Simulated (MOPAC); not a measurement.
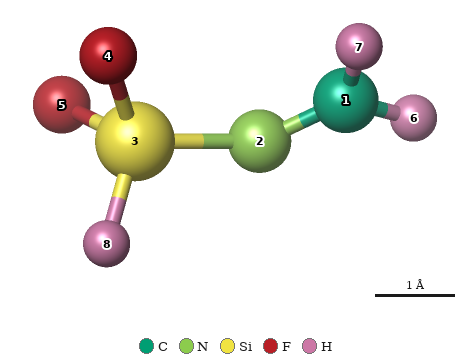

Figure 1. The input geometry (ball-and-stick view, seen at a tilt; atoms are numbered from 1 in the order of the input).

CH$_{3}$F$_{2}$NSi: geometry relaxation

System: CH$_{3}$F$_{2}$NSi.
Method: PM6, closed shell, COSMO solvent dmso (MOPAC 23.2.5).

The geometry comes from this level: GFN2-xTB.

What the program printed
```
Step          Energy          fmax
BFGS:    0        -7.815999        3.242613
BFGS:    1        -7.810137        3.139881
BFGS:    2        -7.892338        0.564361
BFGS:    3        -7.904525        0.349048
BFGS:    4        -7.916930        0.630108
BFGS:    5        -7.932629        0.670937
BFGS:    6        -7.945356        0.415363
BFGS:    7        -7.955920        0.318483
BFGS:    8        -7.962992        0.269420
BFGS:    9        -7.969630        0.302506
BFGS:   10        -7.979144        0.282119
BFGS:   11        -7.988926        0.321114
BFGS:   12        -7.996525        0.351716
BFGS:   13        -8.005035        0.361430
BFGS:   14        -8.014544        0.416943
BFGS:   15        -8.025710        0.362908
BFGS:   16        -8.040099        0.368338
BFGS:   17        -8.051937        0.288730
BFGS:   18        -8.064138        0.285338
BFGS:   19        -8.072993        0.438208
BFGS:   20        -8.084641        0.411183
BFGS:   21        -8.092349        0.640937
BFGS:   22        -8.099757        0.274672
BFGS:   23        -8.102134        0.110558
BFGS:   24        -8.103207        0.099092
BFGS:   25        -8.105666        0.105296
BFGS:   26        -8.109123        0.128152
BFGS:   27        -8.109906        0.108338
BFGS:   28        -8.110371        0.127320
BFGS:   29        -8.111200        0.144914
BFGS:   30        -8.113405        0.167975
BFGS:   31        -8.115796        0.171397
BFGS:   32        -8.120152        0.206720
BFGS:   33        -8.122977        0.237197
BFGS:   34        -8.127887        0.265470
BFGS:   35        -8.132356        0.235444
BFGS:   36        -8.134553        0.220848
BFGS:   37        -8.137181        0.146002
BFGS:   38        -8.140039        0.159589
BFGS:   39        -8.146043        0.193892
BFGS:   40        -8.148562        0.127150
BFGS:   41        -8.149456        0.080478
BFGS:   42        -8.149891        0.076098
BFGS:   43        -8.150217        0.062761
BFGS:   44        -8.150651        0.064293
BFGS:   45        -8.152192        0.108608
BFGS:   46        -8.152592        0.099606
BFGS:   47        -8.153161        0.067102
BFGS:   48        -8.153331        0.030265
converged: True
energy / eV: -8.153331
HOMO -9.953 eV, LUMO -0.785 eV, gap 9.168 eV
heat of formation (kcal/mol): -188.0202
final positions (A):
C     0.456390    1.615530    0.084907
N    -0.089556    0.463230   -0.018735
Si   -0.371608   -1.151246   -0.072656
F     0.340873   -1.939310   -1.242155
F     0.036853   -1.951182    1.226897
H    -0.138126    2.546195    0.057256
H     1.541001    1.773788    0.209815
H    -1.775818   -1.356996   -0.245329
```

Trajectory as extended XYZ (Å, eV, eV/Å), 13 of the 49 frames kept, from step=0 to step=48
```
8
Properties=species:S:1:pos:R:3:forces:R:3 step=0 energy=-7.81600
C     0.4059    1.5328    0.0970    1.2935   2.0505  -0.5342
N    -0.2717    0.5354    0.4175   -1.4941  -2.8647   0.2752
Si   -0.4089   -1.0981   -0.0591    0.2930  -0.1601   0.0462
F     0.7369   -1.6776   -1.0207   -0.4697   0.2324   0.2272
F    -0.1828   -1.9465    1.2695   -0.1218  -0.1948  -0.0297
H     0.2284    2.4763    0.6084    0.0658   0.6720   0.0414
H     1.1866    1.5355   -0.6687    0.3550   0.3084  -0.1217
H    -1.6945   -1.3578   -0.6439    0.0783  -0.0437   0.0956
8
Properties=species:S:1:pos:R:3:forces:R:3 step=4 energy=-7.91693
C     0.4067    1.5447    0.1005    0.3179   0.5202  -0.1593
N    -0.2740    0.5048    0.3944   -0.0976  -0.3643  -0.1198
Si   -0.4045   -1.1173   -0.0525   -0.0622   0.0663   0.1424
F     0.7145   -1.6686   -1.0158   -0.0672  -0.0532  -0.0994
F    -0.1912   -1.9680    1.2714   -0.0764  -0.2567   0.0716
H     0.2301    2.5112    0.6079   -0.0260  -0.0243  -0.1130
H     1.2062    1.5563   -0.6695    0.0072   0.2085   0.2148
H    -1.6878   -1.3630   -0.6365    0.0045  -0.0966   0.0628
8
Properties=species:S:1:pos:R:3:forces:R:3 step=8 energy=-7.96299
C     0.4173    1.5789    0.0939   -0.0495  -0.1602  -0.0267
N    -0.2367    0.4972    0.3241    0.1019   0.1615   0.1170
Si   -0.4088   -1.1322   -0.0176    0.0753   0.0234  -0.0936
F     0.6726   -1.6775   -1.0328   -0.0507  -0.1549   0.0170
F    -0.2193   -2.0474    1.2841   -0.0274   0.1087  -0.1276
H     0.2156    2.5427    0.5861   -0.2289  -0.0868   0.0259
H     1.2427    1.6303   -0.6274    0.2382   0.1224  -0.0297
H    -1.6834   -1.3922   -0.6104   -0.0588  -0.0143   0.1178
8
Properties=species:S:1:pos:R:3:forces:R:3 step=12 energy=-7.99653
C     0.4410    1.5979    0.0726    0.0242   0.0458   0.1633
N    -0.1868    0.5037    0.3032    0.1560  -0.2585  -0.1805
Si   -0.3999   -1.1287   -0.0174   -0.0538  -0.0594  -0.0796
F     0.6316   -1.7367   -1.0469   -0.0097  -0.0782   0.0010
F    -0.2455   -2.0741    1.2591    0.0987   0.1791  -0.0143
H     0.1332    2.5328    0.5687   -0.0832   0.1041  -0.0804
H     1.3244    1.7201   -0.5857   -0.1256  -0.1079   0.1382
H    -1.6980   -1.4148   -0.5536   -0.0065   0.1750   0.0522
8
Properties=species:S:1:pos:R:3:forces:R:3 step=16 energy=-8.04010
C     0.4587    1.6141    0.0956   -0.1724  -0.0893  -0.1398
N    -0.0822    0.4576    0.2356   -0.0009   0.3636  -0.0589
Si   -0.3950   -1.1367   -0.0467    0.1402   0.0388   0.0819
F     0.5869   -1.8373   -1.0669   -0.0283  -0.1323  -0.1638
F    -0.2358   -2.0403    1.2331    0.1419  -0.0966   0.2663
H     0.0144    2.5392    0.5281    0.0822  -0.2784  -0.0709
H     1.3807    1.7805   -0.4982   -0.0375   0.0377   0.2300
H    -1.7277   -1.3772   -0.4807   -0.1252   0.1564  -0.1449
8
Properties=species:S:1:pos:R:3:forces:R:3 step=20 energy=-8.08464
C     0.4613    1.6329    0.0804    0.2143  -0.0441  -0.0226
N     0.0128    0.4375    0.1304   -0.2789  -0.3020  -0.0080
Si   -0.3657   -1.1508   -0.0553   -0.1156  -0.0797   0.0017
F     0.5025   -1.9707   -1.1198   -0.2144   0.1309   0.1138
F    -0.1948   -2.0334    1.2608    0.0837   0.1716  -0.1149
H    -0.1094    2.4960    0.4599   -0.0623   0.0103  -0.0439
H     1.4545    1.8863   -0.3338   -0.0101   0.0308   0.0676
H    -1.7611   -1.2979   -0.4226    0.3832   0.0822   0.0063
8
Properties=species:S:1:pos:R:3:forces:R:3 step=24 energy=-8.10321
C     0.4624    1.6174    0.0785   -0.0161   0.0058   0.0737
N     0.0051    0.4227    0.1070    0.0122   0.0978  -0.0100
Si   -0.3604   -1.1605   -0.0590    0.0193   0.0581   0.0139
F     0.4658   -1.9944   -1.1279   -0.0742   0.0134  -0.0229
F    -0.1606   -2.0028    1.2702    0.0252   0.0118  -0.0034
H    -0.1376    2.4743    0.4387   -0.0149  -0.0169  -0.0766
H     1.4650    1.8978   -0.2849    0.0246  -0.0798   0.0368
H    -1.7398   -1.2544   -0.4225    0.0238  -0.0903  -0.0115
8
Properties=species:S:1:pos:R:3:forces:R:3 step=28 energy=-8.11037
C     0.4699    1.6259    0.0871   -0.0121  -0.0025  -0.0908
N     0.0265    0.4271    0.0706   -0.0423  -0.1067   0.0551
Si   -0.3484   -1.1563   -0.0599   -0.0733   0.0035   0.0124
F     0.4035   -2.0239   -1.1476    0.0637   0.0209  -0.0527
F    -0.1335   -1.9883    1.2739    0.0288   0.0470  -0.0294
H    -0.1829    2.4646    0.3890    0.0560   0.0762  -0.0364
H     1.4949    1.9073   -0.2077    0.0098   0.0001   0.0953
H    -1.7300   -1.2564   -0.4053   -0.0306  -0.0387   0.0465
8
Properties=species:S:1:pos:R:3:forces:R:3 step=32 energy=-8.12015
C     0.4620    1.6253    0.0789    0.1038  -0.0085   0.1660
N     0.0156    0.4275    0.0617   -0.1811   0.0631  -0.0772
Si   -0.3541   -1.1573   -0.0622   -0.0158  -0.0183  -0.0266
F     0.3617   -2.0090   -1.1835    0.1278   0.0256  -0.0222
F    -0.0882   -1.9593    1.2761    0.0047  -0.0438  -0.0080
H    -0.1811    2.4958    0.3137    0.0027  -0.0901  -0.1163
H     1.5197    1.8783   -0.0997    0.0386   0.0358  -0.0206
H    -1.7356   -1.3014   -0.3850   -0.0807   0.0362   0.1048
8
Properties=species:S:1:pos:R:3:forces:R:3 step=36 energy=-8.13455
C     0.4672    1.6129    0.0978   -0.0333   0.0011  -0.1123
N    -0.0636    0.4486    0.0489    0.0883   0.0748  -0.1084
Si   -0.3734   -1.1588   -0.0716    0.0619   0.0344  -0.0045
F     0.3553   -1.9555   -1.2354    0.0137   0.0998   0.1511
F    -0.0213   -1.9254    1.2697   -0.0236  -0.0870  -0.1029
H    -0.1535    2.5259    0.1809    0.0269  -0.0557   0.0231
H     1.5550    1.8221    0.0412   -0.1585  -0.1409   0.0618
H    -1.7658   -1.3697   -0.3315    0.0247   0.0735   0.0923
8
Properties=species:S:1:pos:R:3:forces:R:3 step=40 energy=-8.14856
C     0.4605    1.6121    0.0865    0.0478   0.0663  -0.0428
N    -0.0792    0.4559    0.0043   -0.0173  -0.0096   0.0594
Si   -0.3734   -1.1538   -0.0690   -0.1027   0.0353   0.0662
F     0.3708   -1.9241   -1.2252    0.0305  -0.0799  -0.0505
F    -0.0077   -1.9482    1.2503    0.0118   0.0065  -0.0618
H    -0.1489    2.5335    0.1436    0.0338  -0.0323  -0.0197
H     1.5535    1.7855    0.0972   -0.0847  -0.0097   0.0351
H    -1.7755   -1.3609   -0.2878    0.0808   0.0232   0.0140
8
Properties=species:S:1:pos:R:3:forces:R:3 step=44 energy=-8.15065
C     0.4591    1.6123    0.0846   -0.0290  -0.0529   0.0222
N    -0.0967    0.4630   -0.0012    0.0208   0.0060   0.0048
Si   -0.3777   -1.1506   -0.0698    0.0459  -0.0036  -0.0341
F     0.3617   -1.9194   -1.2384   -0.0230  -0.0022   0.0426
F     0.0194   -1.9383    1.2414   -0.0018  -0.0295  -0.0232
H    -0.1413    2.5385    0.0999    0.0333   0.0365  -0.0234
H     1.5509    1.7622    0.1535   -0.0313   0.0374   0.0002
H    -1.7754   -1.3678   -0.2701   -0.0148   0.0082   0.0109
8
Properties=species:S:1:pos:R:3:forces:R:3 step=48 energy=-8.15333
C     0.4564    1.6155    0.0849   -0.0097  -0.0112   0.0091
N    -0.0896    0.4632   -0.0187    0.0175  -0.0102   0.0103
Si   -0.3716   -1.1512   -0.0727   -0.0277   0.0081   0.0092
F     0.3409   -1.9393   -1.2422    0.0054   0.0146  -0.0012
F     0.0369   -1.9512    1.2269    0.0032   0.0029  -0.0094
H    -0.1381    2.5462    0.0573   -0.0006  -0.0187  -0.0143
H     1.5410    1.7738    0.2098    0.0060   0.0125  -0.0041
H    -1.7758   -1.3570   -0.2453    0.0059   0.0021   0.0004
```

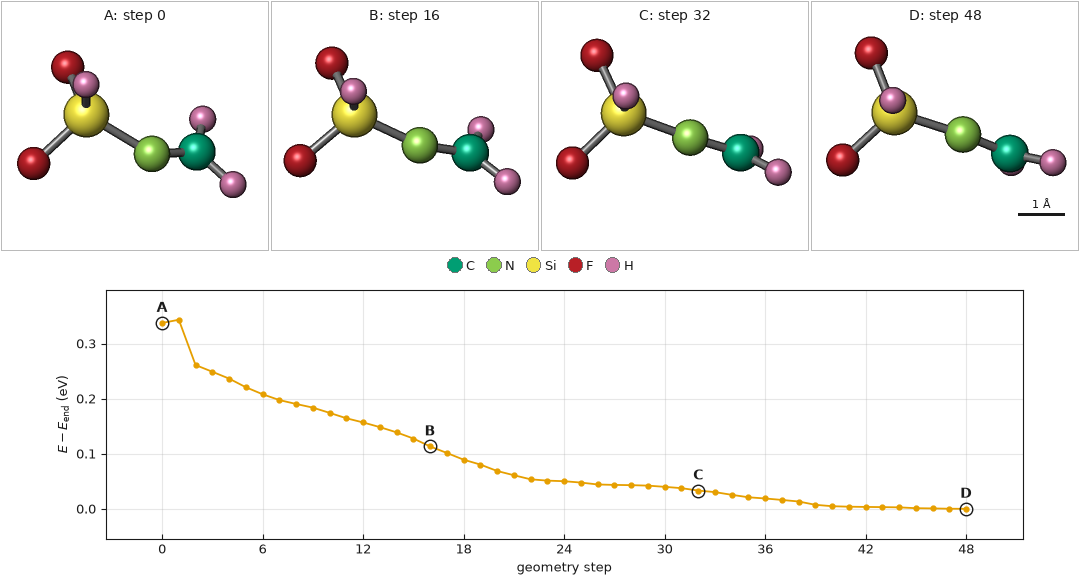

Figure 2. Frames of the relaxation (ball-and-stick view, seen at a tilt) above the curves, on which the letters mark them (steps are counted from 0).

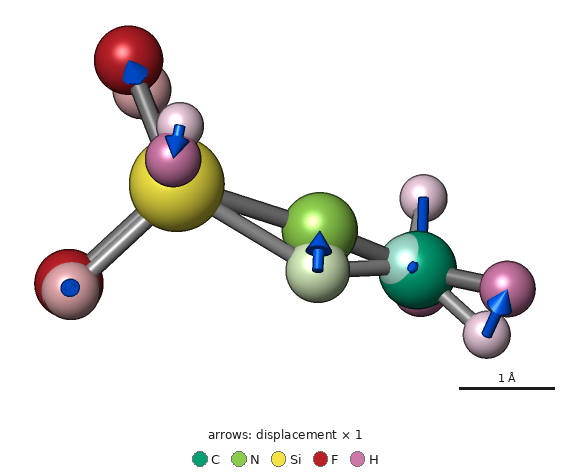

Figure 3. Start (faint) and end (solid) with the displacements as blue arrows, at true length (ball-and-stick view, seen at a tilt). The two geometries are laid on each other by the best rigid fit. The atom that moves furthest after the best rigid fit is H7 (1.01 Å). By element the largest moves are H 1.01 Å, F 0.52 Å, N 0.47 Å, C 0.10 Å, Si 0.07 Å. Among the contacts that change: N2–Si3 1.707 → 1.640 Å, C1–N2 1.248 → 1.279 Å, Si3–F4 1.604 → 1.580 Å, C1–H6 1.088 → 1.105 Å. Among the angles that change: C1–N2–Si3 137.5° → 164.3°, N2–Si3–F5 105.4° → 115.3°, F5–Si3–H8 111.7° → 106.3°. Over 48 geometry steps the energy falls by 0.337 eV. Largest force component: 2.9 eV/Å at the start, 0.028 eV/Å at the end. (Atoms are counted from 1 in the order of the input.)

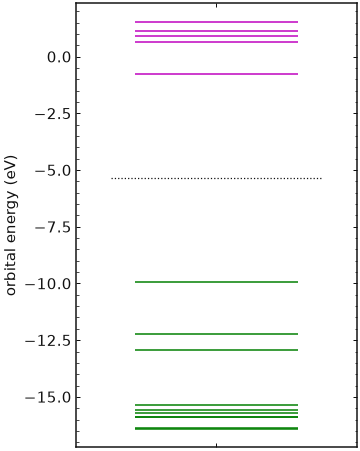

Figure 4. Orbital energies near the frontier; the dotted line parts filled from empty levels, and levels within 0.02 eV of each other stand side by side. Highest filled −9.95 eV, lowest empty −0.78 eV, 9.17 eV apart.

This output came from the following input.

The input (run.py)
```python
from ase.calculators.mopac import MOPAC
from ase.optimize import BFGS
from ase import Atoms

atoms = Atoms(
    ['C', 'N', 'Si', 'F', 'F', 'H', 'H', 'H'],
    positions=[
        [0.405900, 1.532840, 0.097030],
        [-0.271650, 0.535390, 0.417460],
        [-0.408860, -1.098090, -0.059140],
        [0.736950, -1.677590, -1.020670],
        [-0.182770, -1.946540, 1.269510],
        [0.228410, 2.476320, 0.608380],
        [1.186570, 1.535490, -0.668680],
        [-1.694540, -1.357810, -0.643890],
    ],
)
calc = MOPAC(label="job", method="PM6", task="1SCF GRADIENTS EPS=46.8 AUX(PRECISION=6) THREADS=1")
atoms.calc = calc
opt = BFGS(atoms, trajectory="opt.traj")
done = opt.run(fmax=0.05, steps=80)
print("converged:", done)
energy = atoms.get_potential_energy()
print("energy / eV: %.6f" % energy)
homo, lumo = calc.get_homo_lumo_levels()
print(f"HOMO {homo:.3f} eV, LUMO {lumo:.3f} eV, gap {lumo - homo:.3f} eV")
print("heat of formation (kcal/mol): %.4f" % (calc.get_final_heat_of_formation() / 0.0433641153))
print("final positions (A):")
for atom in atoms:
    print(f"{atom.symbol:2s} {atom.x:11.6f} {atom.y:11.6f} {atom.z:11.6f}")
```

Launch command:
```bash
export ASE_MOPAC_COMMAND="mopac PREFIX.mop > /dev/null 2>&1"
python run.py
```

Summary

- outcome: converged
- total energy: −50.060584 hartree
- dispersion energy: 0.000000 hartree
- heat of formation: −188.02 kcal/mol
- basis functions: 28
- largest force: 0.030 eV/Å
- HOMO: −9.95 eV
- LUMO: −0.79 eV
- dipole moment: 5.98 D
- hardware: 1 thread of Arm Neoverse N1, 16 GiB of memory available, shared host
- wall time: 3 s
- peak memory: 0.082 GiB

MOPAC's energies along a path are heats of formation.
